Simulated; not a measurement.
Geometry relaxation, with input and output: AlNH₆S (part 1 of 2)

The run: geometry relaxation of AlNH₆S. Method and program: RKS PBE/def2-SVP.

The input holds or restrains some coordinates. It belongs to a series of runs on one base structure; here: pulled along the bonds that form and break, towards end B. Figures and captions count atoms from 1; the log counts them from 0 in places.

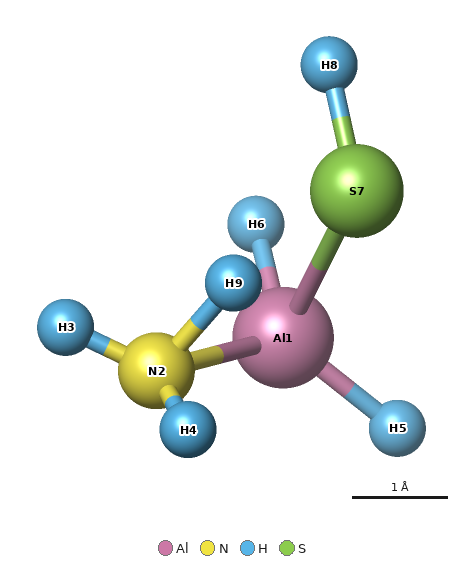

Figure 1. The structure as given in the input (ball-and-stick view, seen at a tilt; atoms are numbered from 1 in the order of the input). Sticks mark near contacts. Bond lengths as drawn: Al–H 1.56 Å, Al–N 2.27 Å, Al–S 2.56 Å, H–N 1.06 to 1.31 Å and H–S 1.40 Å.

**Summary**

| quantity | value |
| --- | --- |
| outcome | converged under the restraints of the input |
| total energy | −19003.8257 eV |
| mean-field energy | −19003.8257 eV |
| largest force (length of the vector) at the end, held atoms and coordinates included | 0.873 eV/Å |
| hardware | 1 thread of Arm Neoverse V2, 24 GiB of memory available, shared host |
| wall time | 20 s |
| peak memory | 0.12 GiB |

**Input file**
```yaml
crystal:
  periodic: [false, false, false]
  atoms:
    - { symbol: Al, position_ang: [0.0, 0.0, 0.0] }
    - { symbol: "N", position_ang: [0.0, 0.0, 2.27] }
    - { symbol: H, position_ang: [-0.877, -0.2713, 2.8] }
    - { symbol: H, position_ang: [0.877, 0.2713, 2.8] }
    - { symbol: H, position_ang: [1.351, 0.0, -0.78] }
    - { symbol: H, position_ang: [-1.351, 0.0, -0.78] }
    - { symbol: S, position_ang: [-0.3202, 2.4082, 0.8072] }
    - { symbol: H, position_ang: [-1.6213, 2.8314, 0.5106] }
    - { symbol: H, position_ang: [-0.1699, 1.2777, 2.019] }
basis:
  gaussian: { orbitals: def2-SVP }
hamiltonian:
  xc: pbe
relax:
  f_tol: 0.15
  max_steps: 25
  restrain:
    - { distance: [0, 6], at: 2.26, k: 30.0 }
    - { distance: [8, 1], at: 1.06, k: 30.0 }
    - { distance: [0, 1], at: 3.12, k: 30.0 }
    - { distance: [8, 6], at: 2.6, k: 30.0 }
output:
  orbitals: {}
```

Launched with:
```bash
dft run input.yaml --threads 1 --pin off --max-ram 2048MiB --backend cpu --events-out ev --progress --plain --runs-dir out
```

**Output**
```
The last accepted step is kept in [file] (removed where the run ends without a failure and the disk answers)
Engine: dft, aarch64-unknown-linux-gnu
Functional definition: PBE
  parameter kappa = 0.804
  parameter beta = 0.06672455060314922
  exchange = pbe_x(kappa = kappa, mu = beta*pi^2/3)
  correlation = pbe_c(beta = beta)
918 factors; their error is unknown
mean field evaluation 1: about -18995.5831 eV, gradient 5.6e1 eV
mean field evaluation 2: about -18967.5633 eV, gradient 1.1e2 eV
mean field evaluation 4: about -19002.4638 eV, gradient 7.0e0 eV
mean field evaluation 8: about -19002.5815 eV, gradient 1.9e-1 eV
mean field evaluation 16: about -19002.5816 eV, gradient 2.3e-5 eV
mean field -19002.58156959 eV, -698.3319922700 hartree, gradient 2.3e-5 eV, S^2 0.000000; 0 other end points of the search recorded, 0 dependent functions left out
the calculation of the forces begins
reference -19002.58160920 eV, -698.3319937256 hartree; 21, 21 occupied and 59, 59 virtual orbitals, 918 factors
relax step   1: F+E_penalty+E_count = -19002.58156959 eV  Δ(F+E_penalty+E_count) = +0.000e0 eV  max|allowed force component| = 1.950e0 eV/Å  E_restraint = 26.28859866 eV  max|allowed force component, restraints' pulls added| = 2.828e1 eV/Å  Δτ_max = 0.0000 Å  (27 SCF iters, accepted)
  distance Al 0 - S 6 = 2.5600 Å
  distance H 8 - N 1 = 1.3132 Å
  distance Al 0 - N 1 = 2.2700 Å
  distance H 8 - S 6 = 1.6641 Å
these checks for a lower state are left out or cut short: starts, cluster_reference, orbital_swaps, neighbouring_geometries, increment
918 factors; their error is unknown
mean field -19002.76836142 eV, -698.3388567431 hartree, gradient 8.4e-6 eV, S^2 0.000000; 0 other end points of the search recorded, 0 dependent functions left out
the calculation of the forces begins
reference -19002.76840121 eV, -698.3388582053 hartree; 21, 21 occupied and 59, 59 virtual orbitals, 918 factors
relax step   2: F+E_penalty+E_count = -19002.76836142 eV  Δ(F+E_penalty+E_count) = -1.868e-1 eV  max|allowed force component| = 3.611e0 eV/Å  E_restraint = 11.10384755 eV  max|allowed force component, restraints' pulls added| = 1.634e1 eV/Å  Δτ_max = 0.1950 Å  (33 SCF iters, accepted)
  distance Al 0 - S 6 = 2.4939 Å
  distance H 8 - N 1 = 1.1581 Å
  distance Al 0 - N 1 = 2.5433 Å
  distance H 8 - S 6 = 2.0140 Å
these checks for a lower state are left out or cut short: starts, cluster_reference, orbital_swaps, neighbouring_geometries, increment
918 factors; their error is unknown
mean field evaluation 32: about -19002.8681 eV, gradient 6.1e-6 eV
mean field -19002.86808613 eV, -698.3425215585 hartree, gradient 6.1e-6 eV, S^2 0.000000; 0 other end points of the search recorded, 0 dependent functions left out
the calculation of the forces begins
reference -19002.86812620 eV, -698.3425230311 hartree; 21, 21 occupied and 59, 59 virtual orbitals, 918 factors
relax step   3: F+E_penalty+E_count = -19002.86808613 eV  Δ(F+E_penalty+E_count) = -9.972e-2 eV  max|allowed force component| = 3.386e0 eV/Å  E_restraint = 2.82806096 eV  max|allowed force component, restraints' pulls added| = 7.469e0 eV/Å  Δτ_max = 0.1949 Å  (33 SCF iters, accepted)
  distance Al 0 - S 6 = 2.3838 Å
  distance H 8 - N 1 = 1.0197 Å
  distance Al 0 - N 1 = 2.7984 Å
  distance H 8 - S 6 = 2.3389 Å
these checks for a lower state are left out or cut short: starts, cluster_reference, orbital_swaps, neighbouring_geometries, increment
918 factors; their error is unknown
mean field -19003.19618485 eV, -698.3545789644 hartree, gradient 7.7e-6 eV, S^2 0.000000; 0 other end points of the search recorded, 0 dependent functions left out
the calculation of the forces begins
reference -19003.19622528 eV, -698.3545804500 hartree; 21, 21 occupied and 59, 59 virtual orbitals, 918 factors
relax step   4: F+E_penalty+E_count = -19003.19618485 eV  Δ(F+E_penalty+E_count) = -3.281e-1 eV  max|allowed force component| = 2.665e0 eV/Å  E_restraint = 0.25510277 eV  max|allowed force component, restraints' pulls added| = 2.129e0 eV/Å  Δτ_max = 0.1947 Å  (28 SCF iters, accepted)
  distance Al 0 - S 6 = 2.2824 Å
  distance H 8 - N 1 = 1.0326 Å
  distance Al 0 - N 1 = 3.0119 Å
  distance H 8 - S 6 = 2.5362 Å
these checks for a lower state are left out or cut short: starts, cluster_reference, orbital_swaps, neighbouring_geometries, increment
918 factors; their error is unknown
mean field -19003.49793526 eV, -698.3656680872 hartree, gradient 2.6e-5 eV, S^2 0.000000; 0 other end points of the search recorded, 0 dependent functions left out
the calculation of the forces begins
reference -19003.49797464 eV, -698.3656695344 hartree; 21, 21 occupied and 59, 59 virtual orbitals, 918 factors
relax step   5: F+E_penalty+E_count = -19003.49793526 eV  Δ(F+E_penalty+E_count) = -3.018e-1 eV  max|allowed force component| = 3.451e0 eV/Å  E_restraint = 0.01138050 eV  max|allowed force component, restraints' pulls added| = 3.276e0 eV/Å  Δτ_max = 0.1946 Å  (32 SCF iters, accepted)
  distance Al 0 - S 6 = 2.2581 Å
  distance H 8 - N 1 = 1.0506 Å
  distance Al 0 - N 1 = 3.1086 Å
  distance H 8 - S 6 = 2.6232 Å
these checks for a lower state are left out or cut short: starts, cluster_reference, orbital_swaps, neighbouring_geometries, increment
918 factors; their error is unknown
mean field -19003.71506379 eV, -698.3736474136 hartree, gradient 1.4e-5 eV, S^2 0.000000; 0 other end points of the search recorded, 0 dependent functions left out
the calculation of the forces begins
reference -19003.71510394 eV, -698.3736488892 hartree; 21, 21 occupied and 59, 59 virtual orbitals, 918 factors
relax step   6: F+E_penalty+E_count = -19003.71506379 eV  Δ(F+E_penalty+E_count) = -2.171e-1 eV  max|allowed force component| = 1.717e0 eV/Å  E_restraint = 0.00974637 eV  max|allowed force component, restraints' pulls added| = 1.176e0 eV/Å  Δτ_max = 0.2000 Å  (26 SCF iters, accepted)
  distance Al 0 - S 6 = 2.2548 Å
  distance H 8 - N 1 = 1.0462 Å
  distance Al 0 - N 1 = 3.1037 Å
  distance H 8 - S 6 = 2.6129 Å
these checks for a lower state are left out or cut short: starts, cluster_reference, orbital_swaps, neighbouring_geometries, increment
918 factors; their error is unknown
mean field -19003.78932974 eV, -698.3763766369 hartree, gradient 8.8e-6 eV, S^2 0.000000; 0 other end points of the search recorded, 0 dependent functions left out
the calculation of the forces begins
reference -19003.78937043 eV, -698.3763781322 hartree; 21, 21 occupied and 59, 59 virtual orbitals, 918 factors
relax step   7: F+E_penalty+E_count = -19003.78932974 eV  Δ(F+E_penalty+E_count) = -7.427e-2 eV  max|allowed force component| = 8.791e-1 eV/Å  E_restraint = 0.01221565 eV  max|allowed force component, restraints' pulls added| = 8.375e-1 eV/Å  Δτ_max = 0.1940 Å  (26 SCF iters, accepted)
  distance Al 0 - S 6 = 2.2567 Å
  distance H 8 - N 1 = 1.0518 Å
  distance Al 0 - N 1 = 3.0932 Å
  distance H 8 - S 6 = 2.6042 Å
these checks for a lower state are left out or cut short: starts, cluster_reference, orbital_swaps, neighbouring_geometries, increment
918 factors; their error is unknown
mean field evaluation 64: about -19003.8695 eV, gradient 2.6e-2 eV
mean field -19003.81865387 eV, -698.3774542786 hartree, gradient 5.6e-6 eV, S^2 0.000000; 0 other end points of the search recorded, 0 dependent functions left out
the calculation of the forces begins
reference -19003.81869477 eV, -698.3774557817 hartree; 21, 21 occupied and 59, 59 virtual orbitals, 918 factors
relax step   8: F+E_penalty+E_count = -19003.81865387 eV  Δ(F+E_penalty+E_count) = -2.932e-2 eV  max|allowed force component| = 7.089e-1 eV/Å  E_restraint = 0.01351560 eV  max|allowed force component, restraints' pulls added| = 4.919e-1 eV/Å  Δτ_max = 0.0599 Å  (27 SCF iters, accepted)
  distance Al 0 - S 6 = 2.2552 Å
  distance H 8 - N 1 = 1.0483 Å
  distance Al 0 - N 1 = 3.0929 Å
  distance H 8 - S 6 = 2.6024 Å
these checks for a lower state are left out or cut short: starts, cluster_reference, orbital_swaps, neighbouring_geometries, increment
918 factors; their error is unknown
mean field -19003.82568944 eV, -698.3777128314 hartree, gradient 5.1e-6 eV, S^2 0.000000; 0 other end points of the search recorded, 0 dependent functions left out
the calculation of the forces begins
reference -19003.82573046 eV, -698.3777143387 hartree; 21, 21 occupied and 59, 59 virtual orbitals, 918 factors
relax step   9: F+E_penalty+E_count = -19003.82568944 eV  Δ(F+E_penalty+E_count) = -7.036e-3 eV  max|allowed force component| = 7.854e-1 eV/Å  E_restraint = 0.01160626 eV  max|allowed force component, restraints' pulls added| = 5.286e-2 eV/Å  Δτ_max = 0.0598 Å  (27 SCF iters, accepted)
  distance Al 0 - S 6 = 2.2540 Å
  distance H 8 - N 1 = 1.0457 Å
  distance Al 0 - N 1 = 3.0976 Å
  distance H 8 - S 6 = 2.6056 Å
918 factors; their error is unknown
mean field evaluation 96: about -19003.8257 eV, gradient 3.5e-5 eV
```

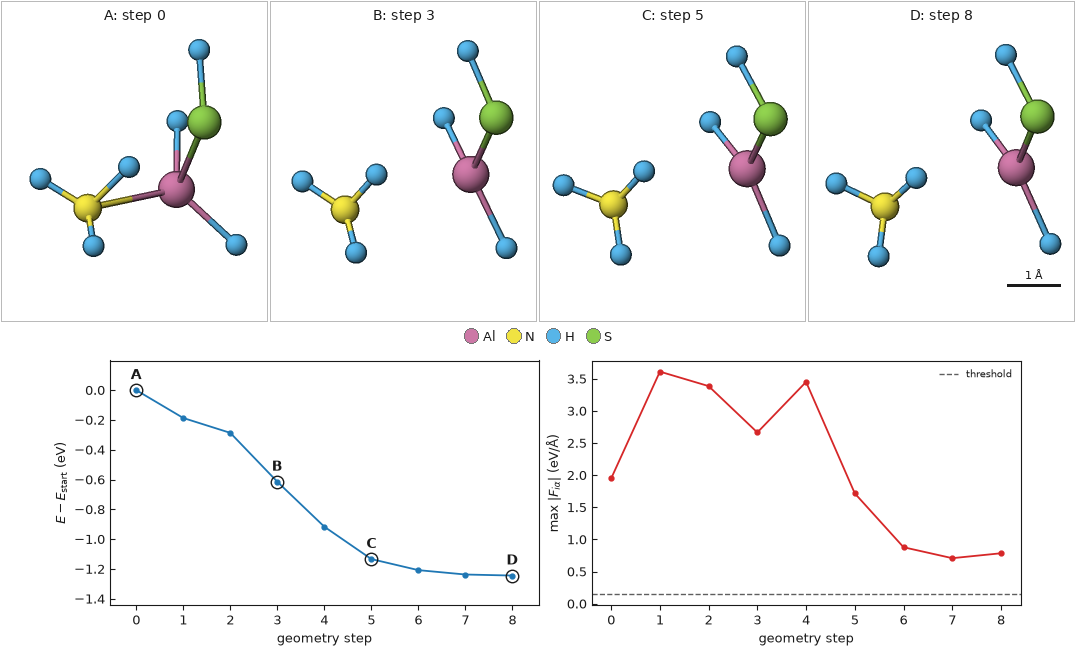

Figure 2. Frames of the restrained relaxation (ball-and-stick view, seen at a tilt) above the curves, on which the letters mark them (the first geometry is step 0 here and step 1 in the log).

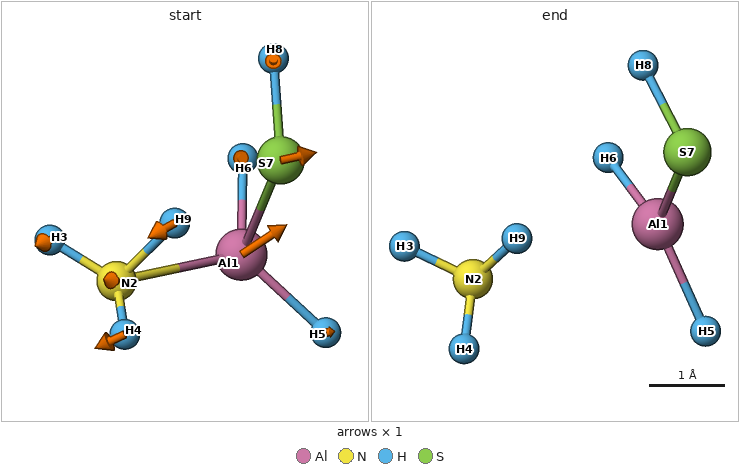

Figure 3. Before (left) and after (right) the restrained relaxation, at one scale (ball-and-stick view, seen at a tilt). The orange arrows give the displacements, at true length. The largest move after the best rigid fit is that of Al1, 0.75 Å. By element the largest moves are Al 0.75 Å, S 0.52 Å, H 0.48 Å, N 0.30 Å. Distances before and after: Al1–N2 2.270 → 3.098 Å, Al1–S7 2.560 → 2.254 Å, N2–H9 1.313 → 1.046 Å, S7–H8 1.400 → 1.364 Å. Among the angles that change: H6–Al1–S7 92.8° → 117.4°, H4–N2–H9 87.3° → 107.8°, Al1–S7–H8 109.5° → 93.7°. The energy falls by 1.244 eV in 8 geometry steps. Largest force component: 1.9 eV/Å at the start, 0.79 eV/Å at the end. (Atoms are counted from 1 in the order of the input.)
